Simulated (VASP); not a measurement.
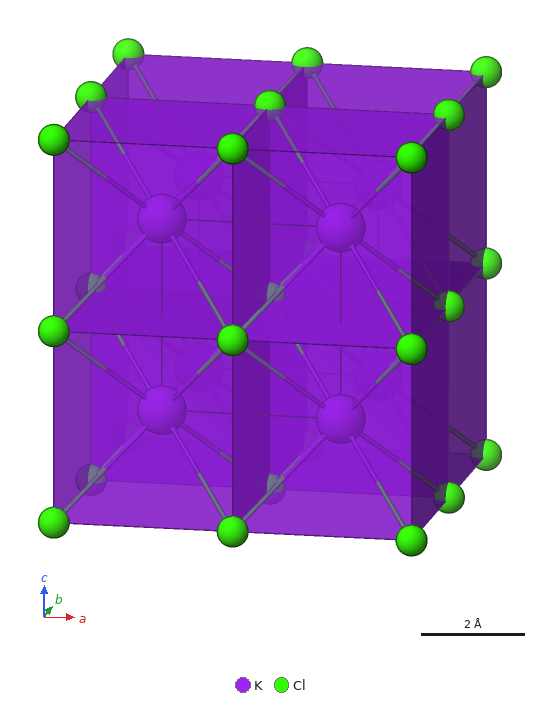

Figure 1. The structure as given in the input (polyhedral view of the cell of the calculation, seen slightly off an axis; polyhedra are completed across the faces of the cell).

Run report: KCl, single-point calculation

KCl (P4/mmm, 2 atoms in the cell), computed with DFT, plane waves, PAW, settings varied from a PBE run (VASP 6.6.1).

The structure was built on a prototype by a generator. The geometry comes from this level: r2SCAN (a point of a series of strains).

### INCAR
```
SIGMA = 0.020000
EDIFF = 1.00e-07
GGA = PE
PREC = Accurate
IBRION = -1
ISIF = 2
ISMEAR = -1
NBANDS = 15
NSW = 0
LASPH = .TRUE.
LCHARG = .FALSE.
LWAVE = .FALSE.
ENCUT = 800
LMAXMIX = 6
LREAL = .TRUE.
NELM = 58
```

### KPOINTS
```
KPOINTS created by Atomic Simulation Environment
0
Gamma
8 8 8
0 0 0
```

### POSCAR
```
K  Cl
 1.0000000000000000
     3.5652625018999999    0.0000000000000000    0.0000000000000000
     0.0000000000000000    3.5652625018999999    0.0000000000000000
     0.0000000000000000    0.0000000000000000    3.8466665134000002
 K   Cl
   1   1
Cartesian
  0.0000000000000000  0.0000000000000000  0.0000000000000000
  1.7826312509499997  1.7826312509499997  1.9233332567000005
```

Run as:
```bash
mpirun -np 1 vasp_std
```

### OSZICAR
```
N       E                     dE             d eps       ncg     rms          rms(c)
DAV:   1     0.133385813417E+03    0.13339E+03   -0.95006E+03  2250   0.139E+03
DAV:   2     0.102978782493E+01   -0.13236E+03   -0.11854E+03  2792   0.288E+02
DAV:   3    -0.655478255500E+01   -0.75846E+01   -0.75266E+01  3148   0.614E+01
DAV:   4    -0.682975980122E+01   -0.27498E+00   -0.27489E+00  3295   0.102E+01
DAV:   5    -0.683203597421E+01   -0.22762E-02   -0.22761E-02  3218   0.103E+00    0.356E+00
DAV:   6    -0.657164149760E+01    0.26039E+00   -0.27030E-01  2747   0.336E+00    0.299E+00
DAV:   7    -0.653958516742E+01    0.32056E-01   -0.91385E-02  2943   0.211E+00    0.172E+00
DAV:   8    -0.654154111286E+01   -0.19559E-02   -0.16459E-02  3147   0.104E+00    0.192E-01
DAV:   9    -0.654153918452E+01    0.19283E-05   -0.65573E-04  3028   0.187E-01    0.937E-02
DAV:  10    -0.654173674126E+01   -0.19756E-03   -0.28210E-04  2509   0.139E-01    0.241E-02
DAV:  11    -0.654173524733E+01    0.14939E-05   -0.72693E-06  3323   0.198E-02    0.997E-03
DAV:  12    -0.654173463186E+01    0.61547E-06   -0.22645E-06  2502   0.129E-02    0.199E-03
DAV:  13    -0.654173464345E+01   -0.11587E-07   -0.63193E-08  2667   0.262E-03
   1 F= -.65417346E+01 E0= -.65417346E+01  d E =-.950293E-12
```

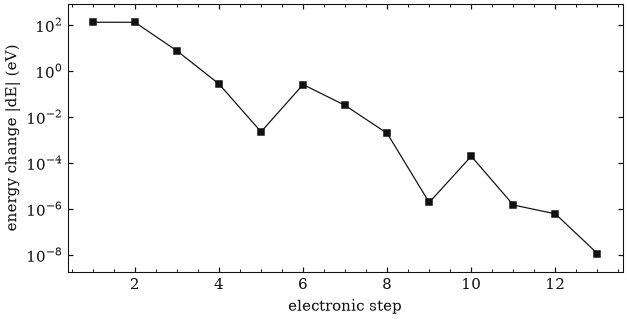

Figure 2. Convergence of the self-consistent field: energy change |dE| against the electronic step. It takes 13 electronic steps. The density is held fixed in the first few steps, and dE rises again when its update begins.

### Parts of OUTCAR
```
k-points           NKPTS =     75   k-points in BZ     NKDIM =     75   number of bands    NBANDS=     15

   NELECT =      16.0000    total number of electrons

   dimension x,y,z NGX =    36 NGY =   36 NGZ =   36
   dimension x,y,z NGXF=    72 NGYF=   72 NGZF=   72

  energy-cutoff  :      800.00
  volume of cell :       48.90
      direct lattice vectors                 reciprocal lattice vectors
     3.565262502  0.000000000  0.000000000     0.280484256  0.000000000  0.000000000
     0.000000000  3.565262502  0.000000000     0.000000000  0.280484256  0.000000000
     0.000000000  0.000000000  3.846666513     0.000000000  0.000000000  0.259965348

 k-points in reciprocal lattice and weights: KPOINTS created by Atomic Simulation Env
   0.00000000  0.00000000  0.00000000       0.002
   0.12500000  0.00000000  0.00000000       0.008
   0.25000000  0.00000000  0.00000000       0.008
   0.37500000  0.00000000  0.00000000       0.008
   0.50000000  0.00000000  0.00000000       0.004
   0.12500000  0.12500000  0.00000000       0.008
   0.25000000  0.12500000  0.00000000       0.016
   0.37500000  0.12500000  0.00000000       0.016
   0.50000000  0.12500000  0.00000000       0.008
   0.25000000  0.25000000  0.00000000       0.008
   0.37500000  0.25000000  0.00000000       0.016
   0.50000000  0.25000000  0.00000000       0.008
   0.37500000  0.37500000  0.00000000       0.008
   0.50000000  0.37500000  0.00000000       0.008
   0.50000000  0.50000000  0.00000000       0.002
   0.00000000  0.00000000  0.12500000       0.004
   0.12500000  0.00000000  0.12500000       0.016
   0.25000000  0.00000000  0.12500000       0.016
   0.37500000  0.00000000  0.12500000       0.016
   0.50000000  0.00000000  0.12500000       0.008
   0.12500000  0.12500000  0.12500000       0.016
   0.25000000  0.12500000  0.12500000       0.031
   0.37500000  0.12500000  0.12500000       0.031
   0.50000000  0.12500000  0.12500000       0.016
   0.25000000  0.25000000  0.12500000       0.016
   0.37500000  0.25000000  0.12500000       0.031
   0.50000000  0.25000000  0.12500000       0.016
   0.37500000  0.37500000  0.12500000       0.016
   0.50000000  0.37500000  0.12500000       0.016
   0.50000000  0.50000000  0.12500000       0.004
   0.00000000  0.00000000  0.25000000       0.004
   0.12500000  0.00000000  0.25000000       0.016
   0.25000000  0.00000000  0.25000000       0.016
   0.37500000  0.00000000  0.25000000       0.016
   0.50000000  0.00000000  0.25000000       0.008
   0.12500000  0.12500000  0.25000000       0.016
   0.25000000  0.12500000  0.25000000       0.031
   0.37500000  0.12500000  0.25000000       0.031
   0.50000000  0.12500000  0.25000000       0.016
   0.25000000  0.25000000  0.25000000       0.016
   0.37500000  0.25000000  0.25000000       0.031
   0.50000000  0.25000000  0.25000000       0.016
   0.37500000  0.37500000  0.25000000       0.016
   0.50000000  0.37500000  0.25000000       0.016
   0.50000000  0.50000000  0.25000000       0.004
   0.00000000  0.00000000  0.37500000       0.004
   0.12500000  0.00000000  0.37500000       0.016
   0.25000000  0.00000000  0.37500000       0.016
   0.37500000  0.00000000  0.37500000       0.016
   0.50000000  0.00000000  0.37500000       0.008
   0.12500000  0.12500000  0.37500000       0.016
   0.25000000  0.12500000  0.37500000       0.031
   0.37500000  0.12500000  0.37500000       0.031
   0.50000000  0.12500000  0.37500000       0.016
   0.25000000  0.25000000  0.37500000       0.016
   0.37500000  0.25000000  0.37500000       0.031
   0.50000000  0.25000000  0.37500000       0.016
   0.37500000  0.37500000  0.37500000       0.016
   0.50000000  0.37500000  0.37500000       0.016
   0.50000000  0.50000000  0.37500000       0.004
   0.00000000  0.00000000  0.50000000       0.002
   0.12500000  0.00000000  0.50000000       0.008
   0.25000000  0.00000000  0.50000000       0.008
   0.37500000  0.00000000  0.50000000       0.008
   0.50000000  0.00000000  0.50000000       0.004
   0.12500000  0.12500000  0.50000000       0.008
   0.25000000  0.12500000  0.50000000       0.016
   0.37500000  0.12500000  0.50000000       0.016
   0.50000000  0.12500000  0.50000000       0.008
   0.25000000  0.25000000  0.50000000       0.008
   0.37500000  0.25000000  0.50000000       0.016
   0.50000000  0.25000000  0.50000000       0.008
   0.37500000  0.37500000  0.50000000       0.008
   0.50000000  0.37500000  0.50000000       0.008
   0.50000000  0.50000000  0.50000000       0.002

 E-fermi :   0.5772

 k-point     1 :       0.0000    0.0000    0.0000
  band No.  band energies     occupation
      1     -27.9166      2.00000
      2     -12.9023      2.00000
      3     -11.3017      2.00000
      4     -11.2388      2.00000
      5     -11.2388      2.00000
      6      -0.5453      2.00000
      7      -0.0916      2.00000
      8      -0.0916      2.00000
      9       5.3132      0.00000
     10       6.3183      0.00000
     11       6.5204      0.00000
     12      10.8012      0.00000
     13      10.8012      0.00000
     14      11.3589      0.00000
     15      13.6754      0.00000

 k-point     2 :       0.1250    0.0000    0.0000
  band No.  band energies     occupation
      1     -27.9099      2.00000
      2     -12.9259      2.00000
      3     -11.2914      2.00000
      4     -11.2323      2.00000
      5     -11.2305      2.00000
      6      -0.5540      2.00000
      7      -0.4982      2.00000
      8      -0.0898      2.00000
      9       5.6689      0.00000
     10       6.5564      0.00000
     11       6.9380      0.00000
     12      10.7130      0.00000
     13      10.9001      0.00000
     14      11.2269      0.00000
     15      13.4901      0.00000

 k-point     3 :       0.2500    0.0000    0.0000
  band No.  band energies     occupation
      1     -27.8937      2.00000
      2     -12.9914      2.00000
      3     -11.2663      2.00000
      4     -11.2103      2.00000
      5     -11.2013      2.00000
      6      -1.3059      2.00000
      7      -0.5765      2.00000
      8      -0.0861      2.00000
      9       6.4728      0.00000
     10       7.1086      0.00000
     11       8.0136      0.00000
     12      10.5883      0.00000
     13      10.9851      0.00000
     14      11.1667      0.00000
     15      12.2300      0.00000

 k-point     4 :       0.3750    0.0000    0.0000
  band No.  band energies     occupation
      1     -27.8774      2.00000
      2     -13.0671      2.00000
      3     -11.2410      2.00000
      4     -11.1900      2.00000
      5     -11.1499      2.00000
      6      -1.9743      2.00000
      7      -0.6010      2.00000
      8      -0.0837      2.00000
      9       7.3635      0.00000
     10       7.9376      0.00000
     11       8.9631      0.00000
     12      10.6266      0.00000
     13      10.8477      0.00000
     14      10.8842      0.00000
     15      11.4899      0.00000

 k-point     5 :       0.5000    0.0000    0.0000
  band No.  band energies     occupation
      1     -27.8706      2.00000
      2     -13.1009      2.00000
      3     -11.2304      2.00000
      4     -11.1816      2.00000
      5     -11.1231      2.00000
      6      -2.2257      2.00000
      7      -0.6117      2.00000
      8      -0.0831      2.00000
      9       7.9206      0.00000
     10       8.3743      0.00000
     11       9.2852      0.00000
     12      10.1971      0.00000
     13      10.7415      0.00000
     14      10.8270      0.00000
     15      11.6491      0.00000

 [... the levels of 69 k-points are left out ...]

 k-point    75 :       0.5000    0.5000    0.5000
  band No.  band energies     occupation
      1     -27.8123      2.00000
      2     -12.3007      2.00000
      3     -11.5808      2.00000
      4     -11.5808      2.00000
      5     -11.4028      2.00000
      6      -1.7580      2.00000
      7      -1.7580      2.00000
      8      -1.6110      2.00000
      9       9.0392      0.00000
     10       9.3604      0.00000
     11       9.3604      0.00000
     12       9.9769      0.00000
     13      10.6481      0.00000
     14      10.6481      0.00000
     15      12.5770      0.00000

  Total        1.4513265      1.4513265      0.2792632      0.0000000     -0.0000000     -0.0000000
  in kB       47.5563101     47.5563101      9.1507500      0.0000000     -0.0000000     -0.0000000
  external PRESSURE =      34.7544567 kB  Pullay stress =       0.0000000 kB

 POSITION                                       TOTAL-FORCE (eV/Angst)
 -----------------------------------------------------------------------------------
      0.00000      0.00000      0.00000         0.000000      0.000000      0.000000
      1.78263      1.78263      1.92333         0.000000      0.000000      0.000000
 -----------------------------------------------------------------------------------
    total drift:                                0.000000      0.000000      0.000000

  FREE ENERGIE OF THE ION-ELECTRON SYSTEM (eV)
  ---------------------------------------------------
  free  energy   TOTEN  =        -6.5417346434 eV

  energy  without entropy=       -6.5417346434  energy(sigma->0) =       -6.54173464
```

### Key numbers

- outcome: converged
- space group (tolerance 0.01 Å): P4/mmm (123)
- electrons treated: 16
- free energy: −6.5417 eV
- Fermi energy: 0.577 eV
- band gap: 5.19 eV
- pressure: 3.48 GPa
- largest force (length of the vector): under 0.001 eV/Å
- hardware: 1 CPU thread, shared host
- wall time: 39 s
- peak memory: 0.22 GiB

### Notes

Settings chosen away from the usual ones: ENCUT = 800; LMAXMIX = 6; LREAL = .TRUE.; NELM = 58. These settings are looser than, or depart from, a standard set-up, so the numbers are not reference values for this system.

Hardware: one MPI rank of Intel Xeon 6975P-C. The machine was shared with other jobs.
